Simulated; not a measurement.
**Run report: NiS$_{2}$, single-point calculation**

NiS$_{2}$ (P6₃/mmc, 6 atoms in the cell), computed with DFT, PBE, plane waves, PAW, no spin polarisation.

The structure was built on a prototype by a generator. The geometry comes from this level: r2scan-rvv10. It belongs to a series of runs on one base structure; here: kpoints.mp_grid.shift = [0, 0, 0.5]. Figures and captions count atoms from 1; the log counts them from 0 in places.

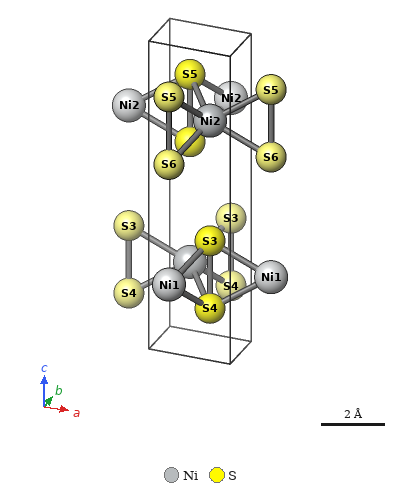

*The structure as given in the input (ball-and-stick view of the cell of the calculation, seen slightly off an axis; neighbours outside the cell are drawn fainter; atoms are numbered from 1 in the order of the input). An atom can appear more than once, as a periodic image.*

Near neighbours in the periodic cell (some may lie outside the picture): Ni has 6 S at 2.27 Å; S has 3 Ni at 2.27 Å and 1 S at 2.20 Å.

## Input file
```yaml
crystal:
  lattice:
    - [3.4362984436, 0.0, 0.0]
    - [-1.7181492218, 2.9759217471, 0.0]
    - [0.0, 0.0, 10.035209814]
  atoms:
    - { symbol: Ni, position: [0.3333333333, 0.6666666667, 0.25] }
    - { symbol: Ni, position: [0.6666666667, 0.3333333333, 0.75] }
    - { symbol: S, position: [0.6666666667, 0.3333333333, 0.3595509039] }
    - { symbol: S, position: [0.6666666667, 0.3333333333, 0.1404490961] }
    - { symbol: S, position: [0.3333333333, 0.6666666667, 0.8595509039] }
    - { symbol: S, position: [0.3333333333, 0.6666666667, 0.6404490961] }
kpoints:
  mp_grid: { grid: [6, 6, 2], shift: [0, 0, 0.5] }
hamiltonian:
  xc: pbe
scf:
  occupations: { method: fermi_dirac, width: 0.02 }
  n_extra_bands: 5
output:
  forces: true
  stress: true
  eigenvalues: true
```

Hardware: 4 threads of Arm Neoverse V1, 112 GiB of memory available, shared host.

Launched with:
```bash
dft run input.yaml --threads 4 --pin off --max-ram 4608MiB --backend cpu --events-out ev --progress --plain --runs-dir out
```

## Log
```
scf.n_extra_bands = 5 over 30 filled bands (N_el = 60.0): the run solves 35 bands
Engine: dft, aarch64-unknown-linux-gnu
Pseudopotentials: kind: paw
Pseudopotential: Ni, paw, valence charge 18, recommended cutoff 420 eV (normal), Ni.paw
Pseudopotential: S, paw, valence charge 6, recommended cutoff 420 eV (normal), S.paw
Functional definition: PBE
  parameter kappa = 0.804
  parameter beta = 0.06672455060314922
  exchange = pbe_x(kappa = kappa, mu = beta*pi^2/3)
  correlation = pbe_c(beta = beta)
Crystal: 6 atoms, lattice volume = 102.622 Å³
Basis set: ecut = 420 eV, 2013 PW (Γ), exchange–correlation on 48×48×144 points (8 copies of the dense FFT grid, shifted against one another)
Bands: 35, of which v1, the nominal top of the filled ones, is band 30 counted from 1 (29 counted from 0)
Symmetry: 24 space group operations
Space group: P63/mmc (ITA 194), of the structure as read, at distance tolerance 4.7e-5 Å
k-points: 7 of 72
Non-local potential: Ni, projectors of the file, l = 0: 3, l = 1: 2, l = 2: 3, l = 3: 1
Non-local potential: S, projectors of the file, l = 0: 2, l = 1: 2, l = 2: 2
PAW form: soft (Blöchl's): semilocal exchange-correlation on the pseudo side does not see the compensation charge
PAW one-centre angular grid: Ni, 590 points (default); XC on 64 Gauss nodes
PAW one-centre angular grid: S, 110 points (default); XC on 64 Gauss nodes
Initial density: superposition of atomic densities (neutral atoms: chi_scale 0, normalization atom), corrected by the library's trained network
Initial wavefunctions: pseudopotential atomic-orbital guess
Functional: x = pbe(κ = 0.804, μ = 0.2195149727645171), c = pbe(β = 0.06672455060314922)
SCF iter   1: F=—  HF=-15288.092308 eV  |F-HF|=—  |Δ(HF+E_count)|=         —  Δρ=2.35e-2  dr2=5.16e-1  ethr=1.77e-3  ⟨swp⟩=7.1  Hψ=1044  notcnv=0
preconditioner: auto → LDOS  [metal: Δε(μ)=0.038 eV  Ē_g=7.328 eV  σ=0.020 eV  W_gap=0.40  n_scr=36 (ndim 8)  ℏωp=24.3 eV  f_vac=0.033  D(μ)=5.84/eV (n_scr^D=52)  β→1.0]
SCF iter   2: F=—  HF=-15288.054420 eV  |F-HF|=—  |Δ(HF+E_count)|=   3.79e-2  Δρ=8.56e-3  dr2=1.27e-1  ethr=8.60e-4  ⟨swp⟩=2.0  Hψ=377  notcnv=0
SCF iter   3: F=—  HF=-15288.053102 eV  |F-HF|=—  |Δ(HF+E_count)|=   1.32e-3  Δρ=1.21e-2  dr2=1.09e-1  ethr=2.11e-4  ⟨swp⟩=3.0  Hψ=423  notcnv=0
SCF iter   4: F=—  HF=-15288.040950 eV  |F-HF|=—  |Δ(HF+E_count)|=   1.22e-2  Δρ=1.89e-3  dr2=1.52e-3  ethr=1.82e-4  ⟨swp⟩=2.0  Hψ=358  notcnv=0
SCF iter   5: F=—  HF=-15288.042687 eV  |F-HF|=—  |Δ(HF+E_count)|=   1.74e-3  Δρ=8.47e-4  dr2=6.24e-4  ethr=2.53e-6  ⟨swp⟩=2.0  Hψ=405  notcnv=0
SCF iter   6: F=—  HF=-15288.042796 eV  |F-HF|=—  |Δ(HF+E_count)|=   1.10e-4  Δρ=2.76e-4  dr2=6.92e-5  ethr=1.04e-6  ⟨swp⟩=1.0  Hψ=245  notcnv=0
SCF iter   7: F=—  HF=-15288.042912 eV  |F-HF|=—  |Δ(HF+E_count)|=   1.16e-4  Δρ=7.30e-5  dr2=6.03e-6  ethr=1.15e-7  ⟨swp⟩=1.7  Hψ=283  notcnv=0
SCF iter   8: F=—  HF=-15288.042915 eV  |F-HF|=—  |Δ(HF+E_count)|=   2.77e-6  Δρ=1.62e-5  dr2=2.04e-7  ethr=1.00e-8  ⟨swp⟩=2.0  Hψ=376  notcnv=0
SCF iter   9: F=-15288.042915 eV  HF=-15288.042915 eV  |F-HF|=4.09e-9  |Δ(HF+E_count)|=   5.91e-8  Δρ=1.38e-6  dr2=1.73e-9  ethr=1.67e-10  ⟨swp⟩=4.9  Hψ=920  notcnv=0
SCF 1 converged in 9 iterations: F = -15288.042915 eV  dr2 = 1.73e-9
  greatest PAW one-centre occupation: 1.001 electrons in one spin orbital (limit 2), on the Ni atom at site 1 (counted from 0), in its partial waves of l = 1
```

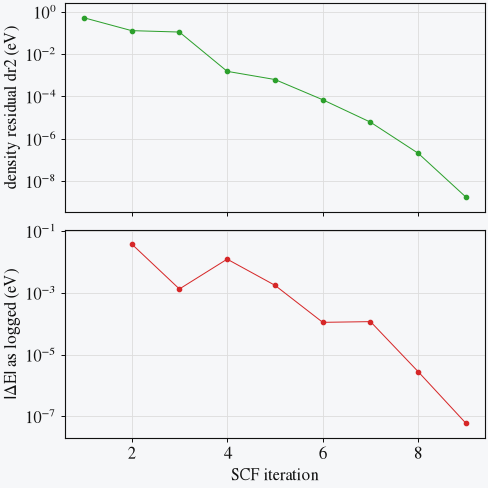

*Convergence of the self-consistent field: density residual dr2 and size of the energy change against the SCF iteration.*

The residual falls at every step.

```
SCF converged after 9 iterations
Free energy (F): -15288.042915 eV
Harris-Foulkes:  -15288.042915 eV  (|F-HF|=4.09e-9)
Internal energy: -15288.032959 eV  (E = F + TS)
E sigma→0 (E₀):  -15288.037937 eV
Entropy (-TS):   -0.009956 eV (-1.659 meV/atom)
Fermi energy:    9.376717 eV
--- Per-component energies (eV) ---
  E_band       = -874.011937
  E_kinetic    = 994.000663
  E_local      = -11620.449688  (includes V_loc(G=0)·N_el)
  E_nonlocal   = 1392.622046
  E_hartree    = 5002.797642
  E_xc         = -557.159855
  E_vxc        = -567.509511  (∫ρ·V_xc dr)
  E_paw        = -5665.014558  (= ΣΔE_a)
  E_vpaw       = -1078.273266  (= ΣTr[D̂ρ^β])
  E_aug_tail   = 0.000972  (compensation charges beyond the density's cutoff)
  E_ewald      = -4834.830182
  E_smearing   = -0.009956  (= −TS)
  E_closure    = -0.000000  (closes the sum)
  Σ components = -15288.042915   (vs F -15288.042915, Δ=0.00e0)
--- Forces (eV/Å), atoms counted from 1 ---
  atom   1  Ni     0.00000000    -0.00000000     0.00000000
  atom   2  Ni    -0.00000000     0.00000000    -0.00000000
  atom   3  S      0.00000000     0.00000000     0.11447799
  atom   4  S      0.00000000    -0.00000000    -0.11447799
  atom   5  S     -0.00000000     0.00000000     0.11447799
  atom   6  S     -0.00000000    -0.00000000    -0.11447799
  max |Σ_I F_I| component: 1.39e-17 eV/Å
--- Stress (GPa, compression-positive) ---
        3.438128       0.000000       0.000000
        0.000000       3.438128       0.000000
        0.000000       0.000000       2.980750
  P = ⅓ Tr σ = 3.2857 GPa (32.857 kbar)
--- Band table (eV; the first three rows and the last of 7) ---
  k-point 0: bands = ["-94.5108", "-94.5108", "-55.2669", "-55.2669", "-54.7557", "-54.7557", "-54.7557", "-54.7557", "-7.6982", "-7.5456", "-3.9928", "-3.3924", "1.9879", "3.3577", "4.1453", "4.1453", "4.1760", "4.1760", "5.8109", "5.8109", "5.8674", "5.8674", "7.4694", "7.5674", "8.8764", "9.4110", "9.4110", "9.5070", "9.5070", "9.6436", "9.6436", "9.7205", "9.7205", "10.8250", "12.0331"]
  k-point 1: bands = ["-94.5107", "-94.5107", "-55.2668", "-55.2668", "-54.7568", "-54.7568", "-54.7560", "-54.7560", "-7.4727", "-7.3316", "-3.7872", "-3.2377", "2.1650", "3.3260", "3.6187", "3.7242", "4.2413", "4.2937", "5.5936", "5.5988", "5.6045", "5.6685", "7.3191", "7.3422", "8.4180", "8.4799", "8.7092", "8.8472", "8.8783", "9.0126", "9.4210", "9.6958", "9.8967", "11.2139", "13.2257"]
  k-point 2: bands = ["-94.5106", "-94.5106", "-55.2666", "-55.2665", "-54.7588", "-54.7588", "-54.7565", "-54.7565", "-6.9561", "-6.8550", "-3.2956", "-2.9133", "2.0475", "2.2784", "3.0950", "3.7897", "4.4652", "4.5641", "4.9260", "4.9922", "5.2200", "5.3231", "6.7596", "6.9274", "7.4720", "7.6822", "7.8206", "7.9257", "8.0298", "8.1240", "9.8472", "10.1244", "10.1585", "11.4694", "13.2238"]
  k-point 6: bands = ["-94.5106", "-94.5106", "-55.2664", "-55.2664", "-54.7590", "-54.7590", "-54.7583", "-54.7583", "-6.4850", "-6.4850", "-2.7463", "-2.7463", "2.4253", "2.4253", "2.8657", "3.0918", "3.7765", "3.7765", "3.9818", "4.2355", "5.6324", "5.6324", "6.7146", "6.7146", "6.7363", "6.7389", "7.0069", "7.0069", "8.0014", "8.0014", "9.0892", "9.6156", "11.1928", "11.1928", "13.8867"]
```

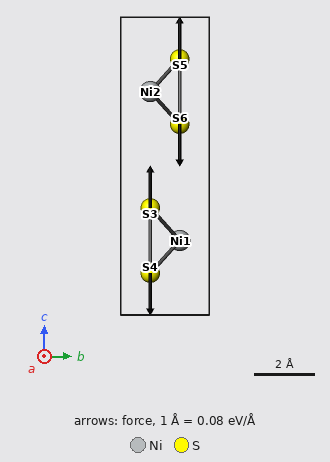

*Forces on the atoms as black arrows (ball-and-stick view of the cell of the calculation, along the a axis; atoms are numbered from 1 in the order of the input).*

The largest act on all 4 S atoms (0.11 eV/Å). The geometry is not a stationary point of this energy.

## Results in brief

| quantity | value |
| --- | --- |
| outcome | converged |
| space group (tolerance 0.01 Å) | P6₃/mmc (194) |
| electrons treated | 60 |
| free energy | −15288.0429 eV |
| Fermi energy | 9.377 eV |
| band gap | none (metallic) |
| pressure | 3.29 GPa |
| largest force (length of the vector) | 0.114 eV/Å |
| wall time | 1.1 s (CPU time 3 s) |
| peak memory | 0.38 GiB |

## Notes

Settings chosen away from the usual ones: kpoints.mp_grid.shift = [0, 0, 0.5]. The run has no spin polarisation, so a magnetic state may lie lower.
